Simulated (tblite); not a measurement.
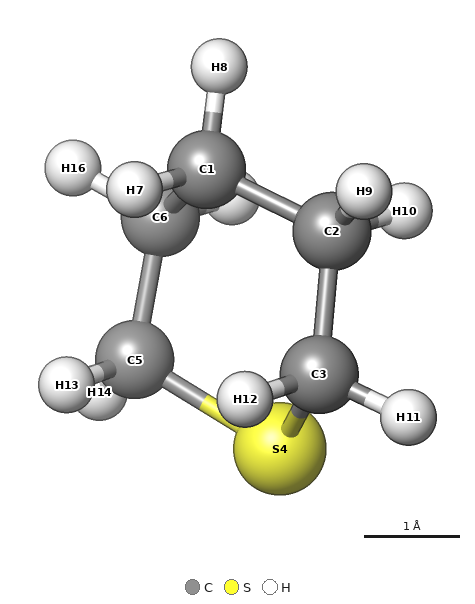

Figure 1. The structure as given in the input (ball-and-stick view, seen at a tilt; atoms are numbered from 1 in the order of the input).

# Molecular dynamics, with input and output: C5H10S

C5H10S (thiane), SMILES C1CCSCC1, computed with GFN2-xTB Langevin dynamics, gas phase (tblite 0.8.0).

Input:
```
{"job": {"kind": "md", "xc": "GFN2-xTB", "basis": "xTB", "temperature": 300, "steps": 2000, "every": 50}, "charge": 0, "multiplicity": 1}
C     -0.042693    -1.184913     0.179324
C     -1.326818    -0.411422    -0.114551
C     -1.255338     1.018493     0.394692
S      0.041724     1.958349    -0.468769
C      1.424808     0.857011    -0.036742
C      1.166046    -0.561522    -0.516398
H      0.130448    -1.205345     1.259054
H     -0.159316    -2.216168    -0.159841
H     -2.172902    -0.913330     0.362118
H     -1.504822    -0.397020    -1.192297
H     -2.184551     1.553081     0.204175
H     -1.035710     1.050160     1.463542
H      1.554610     0.893235     1.046615
H      2.304052     1.283323    -0.517301
H      0.998512    -0.547575    -1.595835
H      2.054349    -1.167413    -0.319197
```

The first line tells a small driver script what to run in tblite; the rest is the geometry in Å.

Command:
```bash
OMP_NUM_THREADS=1 python <driver script> task.json out
```

Log:
```
t/fs     T/K      E/eV
    0.0   244.0   -518.64484
   25.0    87.6   -518.28027
   50.0   164.7   -518.30411
   75.0   127.8   -518.08508
  100.0   253.2   -518.23625
  125.0   320.7   -518.32567
  150.0   262.0   -518.04108
  175.0   306.8   -518.11742
  200.0   295.1   -517.98113
  225.0   309.8   -518.00478
  250.0   386.0   -517.84965
  275.0   477.5   -517.89748
  300.0   433.4   -517.94779
  325.0   322.8   -517.76804
  350.0   370.7   -517.77952
  375.0   474.7   -518.03776
  400.0   315.8   -517.80351
  425.0   397.8   -518.06740
  450.0   306.6   -517.96898
  475.0   434.4   -518.04584
  500.0   399.9   -518.07157
  525.0   299.1   -517.95215
  550.0   422.4   -518.22121
  575.0   348.6   -518.10725
  600.0   344.2   -518.13039
  625.0   317.6   -517.92947
  650.0   141.3   -517.60890
  675.0   281.5   -517.99000
  700.0   321.2   -517.90530
  725.0   330.7   -517.86124
  750.0   392.2   -517.98997
  775.0   337.0   -517.88530
  800.0   339.8   -517.83896
  825.0   398.7   -517.87365
  850.0   284.0   -517.83114
  875.0   449.9   -518.12893
  900.0   450.6   -518.07087
  925.0   402.1   -517.94849
  950.0   490.4   -518.08291
  975.0   481.8   -518.00725
 1000.0   318.7   -517.63424
```

Trajectory as extended XYZ (Å, eV, eV/Å), 6 of the 41 frames kept, from step=0 to step=40:
```
16
Properties=species:S:1:pos:R:3:forces:R:3 step=0 time_fs=0.0 energy=-518.64484 temperature=244.0
C    -0.0427   -1.1849    0.1793    0.0027  -0.0009  -0.0047
C    -1.3268   -0.4114   -0.1146   -0.0001  -0.0042  -0.0001
C    -1.2553    1.0185    0.3947   -0.0048  -0.0028  -0.0004
S     0.0417    1.9583   -0.4688    0.0058   0.0048  -0.0004
C     1.4248    0.8570   -0.0367    0.0018  -0.0001  -0.0015
C     1.1660   -0.5615   -0.5164    0.0023   0.0005   0.0001
H     0.1304   -1.2053    1.2591   -0.0024   0.0041  -0.0074
H    -0.1593   -2.2162   -0.1598   -0.0002  -0.0035   0.0070
H    -2.1729   -0.9133    0.3621   -0.0017  -0.0014   0.0005
H    -1.5048   -0.3970   -1.1923   -0.0028   0.0001   0.0034
H    -2.1846    1.5531    0.2042   -0.0035   0.0069   0.0018
H    -1.0357    1.0502    1.4635    0.0015  -0.0038  -0.0009
H     1.5546    0.8932    1.0466   -0.0007  -0.0022  -0.0028
H     2.3041    1.2833   -0.5173    0.0005   0.0046   0.0016
H     0.9985   -0.5476   -1.5958    0.0022   0.0001   0.0032
H     2.0543   -1.1674   -0.3192   -0.0006  -0.0024   0.0006
16
Properties=species:S:1:pos:R:3:forces:R:3 step=8 time_fs=200.0 energy=-517.98113 temperature=295.1
C     0.0908   -1.2299   -0.0416   -1.4289  -2.1685   0.5056
C    -1.2711   -0.5318   -0.1945    0.0377   0.1125  -0.6318
C    -1.3053    0.9070    0.3645   -0.5972  -0.7186   0.0596
S    -0.0531    1.9720   -0.3542    0.2092   0.6242  -0.5020
C     1.4174    1.0185    0.0687   -2.3720  -3.0222  -0.8579
C     1.2487   -0.4386   -0.5250    2.9925   0.3812  -0.9394
H     0.1463   -1.4894    1.0502    0.4788   0.1940  -0.7967
H     0.0345   -2.2754   -0.6171    0.1721   2.0233   1.0679
H    -2.0762   -1.1822    0.2309    0.5836   0.6969  -0.1868
H    -1.4493   -0.4270   -1.2786   -0.1617  -0.0726   0.2671
H    -2.2500    1.3557    0.0597   -0.0805   0.0968  -0.0398
H    -1.2623    1.0004    1.4491    0.2350  -0.3503   0.1020
H     1.4182    0.8910    1.1010    0.2152   0.1308   1.9432
H     2.2820    1.4286   -0.2966    1.7497   1.2119  -0.8389
H     1.3086   -0.3470   -1.6465   -0.5859  -0.0548   0.8744
H     2.2346   -1.0278   -0.3005   -1.4478   0.9153  -0.0264
16
Properties=species:S:1:pos:R:3:forces:R:3 step=16 time_fs=400.0 energy=-517.80351 temperature=315.8
C     0.3427   -1.2502    0.1355   -0.7841   1.6957   0.7946
C    -1.1032   -0.5799   -0.1279    0.9003  -2.9433   3.0674
C    -1.3055    0.8270    0.4060    0.7016  -1.9958   1.9843
S    -0.2286    1.9519   -0.4258    0.6341   0.7176  -0.0066
C     1.3149    1.0901   -0.0370   -0.2776  -0.4349   1.3664
C     1.3394   -0.3264   -0.5687   -1.6710   0.0694  -1.4830
H     0.5252   -1.2246    1.2566   -0.1986  -0.2636  -1.2157
H     0.4835   -2.2596   -0.2678   -0.5727   0.2725   0.2705
H    -1.8789   -1.3073    0.3223    0.9344   1.0692  -0.2179
H    -1.3284   -0.5778   -1.1245   -0.1540  -0.0042  -2.7297
H    -2.2750    1.0233    0.1050   -2.0164   1.0350  -0.4512
H    -1.3142    0.7966    1.5527    0.5590   0.5038  -1.3350
H     1.4728    1.1347    1.0698   -0.5050  -0.3605  -0.4880
H     2.1490    1.6281   -0.3868    0.7464   0.9085  -0.9992
H     1.0009   -0.3576   -1.6644    0.5298   0.4272   1.1406
H     2.3384   -0.6596   -0.5758    1.1738  -0.6965   0.3027
16
Properties=species:S:1:pos:R:3:forces:R:3 step=24 time_fs=600.0 energy=-518.13039 temperature=344.2
C    -0.0126   -1.2005    0.3100    0.8783  -1.3562  -0.7636
C    -1.2652   -0.3932    0.0220    0.1299  -0.2063   0.8321
C    -1.1696    1.0698    0.4626    0.0187  -1.3296  -0.7507
S    -0.0202    1.9253   -0.5803    0.1366   0.9206  -0.5868
C     1.3865    0.9140   -0.1425    0.7552  -0.7422  -0.5378
C     1.1680   -0.5839   -0.4815    0.1892   0.4121   0.7001
H     0.2477   -1.2443    1.3302    0.0654   0.4719   1.5440
H    -0.1329   -2.3158    0.0829   -0.0204   1.3751  -0.3700
H    -2.1447   -0.7782    0.5186   -0.1334  -0.5637   0.4477
H    -1.5005   -0.4417   -1.0185    0.0429   0.1175  -0.8967
H    -2.1563    1.4183    0.3053   -0.7954   1.0532   0.0920
H    -0.8242    1.1807    1.4601    0.0273   0.0169   0.9940
H     1.6496    1.0496    0.9166   -0.0571   0.0395  -0.3268
H     2.1933    1.2807   -0.8123   -0.2541  -0.0983   0.6282
H     0.8172   -0.6602   -1.4787    0.1573   0.1138  -1.3244
H     2.1937   -1.0314   -0.4188   -1.1403  -0.2243   0.3189
16
Properties=species:S:1:pos:R:3:forces:R:3 step=32 time_fs=800.0 energy=-517.83896 temperature=339.8
C    -0.0444   -0.8816    0.7929   -0.2429   0.3057  -1.0419
C    -1.3287   -0.0672    0.4035   -1.0350  -3.6305   0.5412
C    -0.9996    1.3489    0.4868   -0.4441   0.9864   0.2669
S     0.0390    1.7377   -0.8801    0.9395   0.7116  -1.2669
C     1.3937    0.6463   -0.4367    1.5392  -0.6134  -2.5684
C     0.9348   -0.8291   -0.3987   -1.8782   2.0993   0.4449
H     0.4448   -0.4895    1.6751   -0.1382   0.1515   0.2813
H    -0.3234   -1.8913    0.9721   -0.2338  -0.9444   0.2346
H    -2.1737   -0.5294    1.0672    1.1026   1.4260  -0.7743
H    -1.6287   -0.3538   -0.6509    0.2557   0.3317   1.0184
H    -1.7955    2.0668    0.4275   -0.7403   0.1258   0.1071
H    -0.3899    1.5587    1.3301    0.2437   0.2881   1.1895
H     1.9729    0.9871    0.3940   -0.2676   0.0633   1.0634
H     2.1531    0.8111   -1.2779   -0.9618  -0.3673   0.5290
H     0.2589   -1.0211   -1.2546    1.0261  -0.1148  -0.0617
H     1.7527   -1.4845   -0.3220    0.8350  -0.8192   0.0366
16
Properties=species:S:1:pos:R:3:forces:R:3 step=40 time_fs=1000.0 energy=-517.63424 temperature=318.7
C     0.6037   -0.3876    1.1748    3.5566  -2.3083   0.6993
C    -0.6052    0.4224    1.4321   -1.3624  -1.3312  -3.3082
C    -0.4523    1.6766    0.5561    0.5149  -0.3229   1.1192
S    -0.5315    1.3998   -1.2656    1.1243  -0.6857   1.1290
C     0.9126    0.2059   -1.2192    0.1181   0.3816  -1.1342
C     0.7305   -0.9167   -0.2824   -0.1268   0.1835   1.8444
H     1.5875    0.1671    1.5096   -1.6196  -0.2573  -1.0448
H     0.7687   -1.2860    1.8378   -1.0067   0.4629  -0.3273
H    -0.6162    0.6170    2.4292   -0.3003   1.1187   2.7670
H    -1.5636   -0.1687    1.1953    1.2291   0.7613   0.0659
H    -1.2150    2.3554    0.8785   -0.3967   0.6892  -0.3890
H     0.5483    2.0411    0.9049   -0.6747   0.3130  -0.9502
H     1.8413    0.7056   -0.9036   -0.3894   0.3675  -0.7084
H     0.9929   -0.3594   -2.1643    0.1099   1.3005  -0.2952
H    -0.1929   -1.4092   -0.5447   -0.1575  -0.6225   0.1087
H     1.6237   -1.5549   -0.4286   -0.6189  -0.0503   0.4237
```

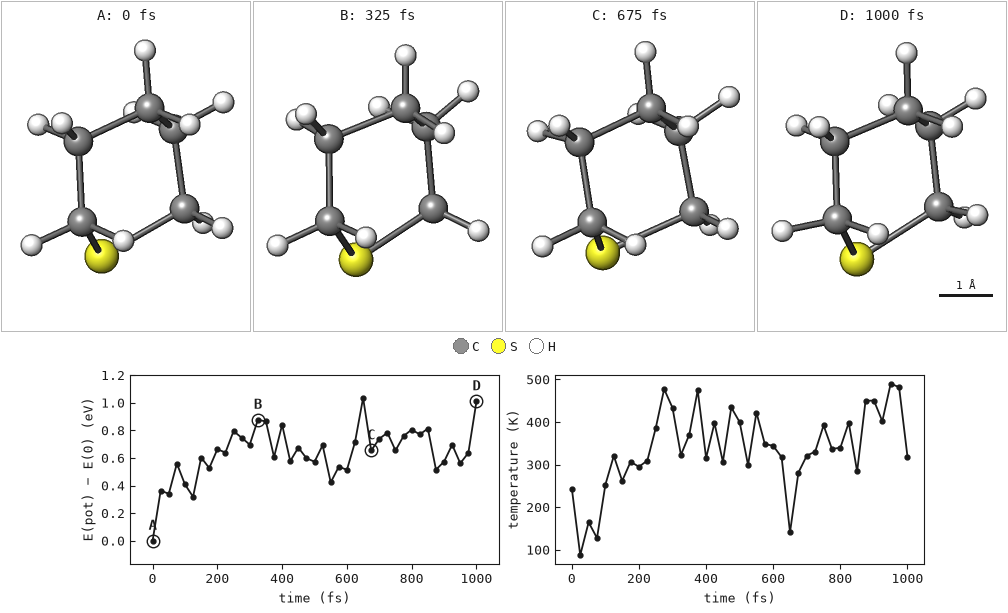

Figure 2. Frames of the molecular dynamics (ball-and-stick, seen at a tilt) above the curves, on which the letters mark them. The trajectory kept here has 41 frames over 1000 fs. The temperature starts at 244 K, ranges from 88 to 490 K and averages 360 K over the second half. The potential energy ends 1.011 eV above its first value. After an unweighted best fit of the last frame on the first, the root-mean-square displacement is 0.13 Å, and H14 has moved furthest (0.23 Å).

Summary:

| quantity | value |
| --- | --- |
| outcome | finished |
| mean temperature over the second half | 360 K |
| trajectory | 41 frames kept, 1000 fs |
| hardware | 1 CPU thread, shared host |
| wall time | 32 s |
| peak memory | 0.19 GiB |
